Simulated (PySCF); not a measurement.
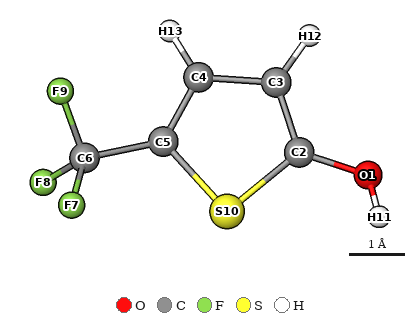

The input geometry (ball-and-stick view, seen at a tilt; atoms are numbered from 1 in the order of the input). Bond lengths as drawn: C–C 1.35 to 1.50 Å, C–F 1.31 to 1.36 Å, C–H 1.07 to 1.10 Å, C–O 1.32 Å, C–S 1.73 to 1.80 Å and H–O 0.93 Å.

**C5H3F3OS: NMR shielding calculation**

- system: C5H3F3OS
- method: GIAO PBE0/pcSseg-1 NMR shielding, non-relativistic, gas phase (PySCF 2.14.0)

The geometry comes from this level: GFN2-xTB, MD frame at 800 fs, 400 K. It belongs to a series of runs on one base structure; here: MD frame at 800 fs, 400 K. Figures and captions count atoms from 1; the log counts them from 0 in places.

## What the program printed
```
coarse grid: 13264 points
cycle   1  E = -964.1782059810  dE =  2.058e+00  |g| = 1.045e+00  |ddm| = 3.742e+00
cycle   2  E = -963.9449091284  dE =  2.333e-01  |g| = 1.592e+00  |ddm| = 1.583e+00
cycle   3  E = -964.3633951519  dE = -4.185e-01  |g| = 1.429e-01  |ddm| = 1.112e+00
cycle   4  E = -964.3665502025  dE = -3.155e-03  |g| = 9.450e-02  |ddm| = 2.403e-01
cycle   5  E = -964.3687797704  dE = -2.230e-03  |g| = 1.893e-02  |ddm| = 9.645e-02
cycle   6  E = -964.3688567957  dE = -7.703e-05  |g| = 6.737e-03  |ddm| = 2.605e-02
cycle   7  E = -964.3688668424  dE = -1.005e-05  |g| = 2.175e-03  |ddm| = 7.954e-03
cycle   8  E = -964.3688679132  dE = -1.071e-06  |g| = 4.373e-04  |ddm| = 2.375e-03
final grid: 129928 points
cycle   9  E = -964.4594328200  dE = -3.507e-05  |g| = 1.089e-02  |ddm| = 2.974e-02
cycle  10  E = -964.4593928650  dE =  3.996e-05  |g| = 1.713e-02  |ddm| = 2.548e-02
cycle  11  E = -964.4594581120  dE = -6.525e-05  |g| = 1.392e-03  |ddm| = 1.756e-02
cycle  12  E = -964.4594585664  dE = -4.544e-07  |g| = 4.798e-04  |ddm| = 1.818e-03
cycle  13  E = -964.4594586184  dE = -5.191e-08  |g| = 1.235e-04  |ddm| = 5.377e-04
cycle  14  E = -964.4594586211  dE = -2.760e-09  |g| = 7.191e-05  |ddm| = 2.014e-04
cycle  15  E = -964.4594586223  dE = -1.187e-09  |g| = 1.261e-05  |ddm| = 6.828e-05
cycle  16  E = -964.4594586223  dE = -4.047e-11  |g| = 2.884e-06  |ddm| = 1.695e-05
```

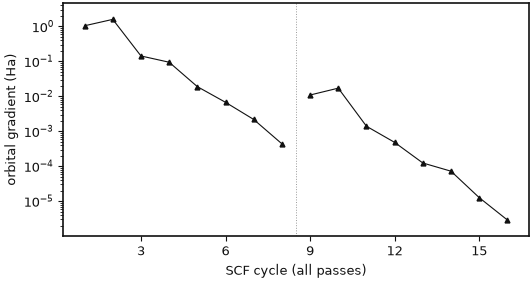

Convergence of the self-consistent field: orbital gradient against the SCF cycle. The dotted line marks the change from a coarse to the final integration grid. The first 8 cycles use a coarse grid, the final grid takes over at cycle 9, and the field converges after 16 cycles in all.

```
converged SCF energy = -964.4594586223

GIAO shielding tensors (ppm)
atom      isotropic    diamagn.    paramagn.     s11        s22        s33       span
  0 O      229.136     382.522    -153.386    149.402    244.461    293.546    144.144
  1 C       16.358     258.964    -242.606    -56.948     17.524     88.499    145.446
  2 C       77.360     251.875    -174.515     24.802     65.305    141.973    117.170
  3 C       48.839     250.469    -201.630    -29.765     24.461    151.823    181.588
  4 C       53.796     268.922    -215.126    -11.389     68.307    104.471    115.861
  5 C       55.440     241.966    -186.526     46.649     54.096     65.574     18.925
  6 F      225.377     472.230    -246.854    156.168    173.284    346.678    190.510
  7 F      250.562     466.612    -216.049    178.344    257.102    316.241    137.897
  8 F      219.500     477.836    -258.335    145.126    181.152    332.224    187.099
  9 S      275.076    1057.302    -782.226    135.799    326.514    362.916    227.118
 10 H       27.773      32.026      -4.253     19.923     25.519     37.878     17.956
 11 H       25.521      30.785      -5.263     21.887     25.690     28.986      7.099
 12 H       23.988      30.467      -6.479     21.061     23.346     27.556      6.494
```

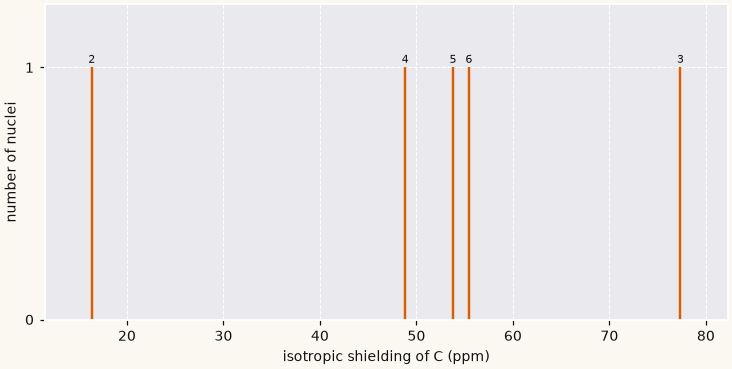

Isotropic shieldings of the carbon nuclei in this fixed geometry, labelled by atom number; shielding grows to the right, so chemical shift grows to the left. The least shielded is C2 (16.4 ppm), the most shielded C3 (77.4 ppm).

This output came from the following input.

## Input file
```
{"job": {"kind": "nmr", "xc": "PBE0", "basis": "pcSseg-1", "pop": false}, "charge": 0, "multiplicity": 1}
O      2.009000    -0.157100     2.216200
C      0.908800    -0.247200     1.483800
C      0.823600    -0.755100     0.216000
C     -0.526700    -0.878100    -0.238800
C     -1.442600    -0.433700     0.647900
C     -2.872900    -0.007000     0.460100
F     -3.234500     1.189400     0.999100
F     -3.806400    -0.836300     0.863900
F     -2.931900     0.153700    -0.892200
S     -0.618900     0.297300     2.072300
H      2.044300     0.488600     2.887500
H      1.616200    -1.164500    -0.377600
H     -0.846600    -1.486500    -1.091300
```

The first line tells a small driver script what to run in PySCF; the rest is the geometry in Å.

Launched with:
```bash
OMP_NUM_THREADS=1 python <driver script> task.json out
```

## Key numbers

```tsv
quantity	value
outcome	converged
total energy	−964.459459 hartree
HOMO	−6.90 eV
LUMO	−1.09 eV
dipole moment	2.84 D
isotropic shielding, O	229.1 ppm
isotropic shielding, C	16.4 to 77.4 ppm
isotropic shielding, F	219.5 to 250.6 ppm
isotropic shielding, S	275.1 ppm
isotropic shielding, H	24.0 to 27.8 ppm
hardware	1 CPU thread, shared host
wall time	75 s
peak memory	0.86 GiB
```

Hardware used: one thread of Intel Xeon at 2.5 GHz. The machine was shared with other jobs.
